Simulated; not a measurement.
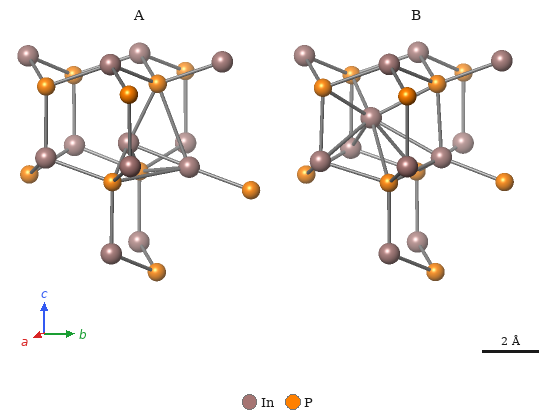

Two geometries of a defect cell of composition In₄₉P₄₈, drawn at one scale. One is the start of a relaxation, the other its converged end. A ball-and-stick model of the atoms within 5.0 Å of the atom that moves most (axes of the cell of the calculation (origin shifted)), seen slightly off an axis.

These are results of DFT, PBEsol, PAW, plane waves, not measurements. (plane-wave cutoff 420 eV; k-point mesh 1 × 1 × 1; mesh shifted by (0.25, 0.25, 0.25); collinear spin; atoms relaxed in a fixed cell; force threshold 0.03 eV/Å; at most 80 steps)

### Which of the two is the end point?

Structure B is the relaxed one. The largest move is that of an In atom, 1.55 Å along [0 −3 2]. Largest moves by element: In 1.55 Å, P 0.91 Å. The cell doesn't change. Among the contacts that change: In–P 3.963 → 2.781 Å, In–P 3.930 → 2.786 Å, In–P 2.345 → 3.181 Å, In–P 2.424 → 3.170 Å. New bonds form: In–P (3.93 → 2.79 Å), In–P (3.96 → 2.78 Å). Bond angles that change, for instance: In–P–In 136.2° → 172.9°, In–In–P 83.5° → 55.4°, In–P–In 95.5° → 74.4°. After 11 geometry steps the energy has fallen by 3.291 eV per cell of the calculation. The largest force component goes from 3.9 to 0.014 eV/Å. The program noted that the starting moments weren't kept. Cost: 60 s on 1 × NVIDIA GB300 Max-Q with 8 threads of Arm Neoverse-V2, peak memory 2.8 GiB.
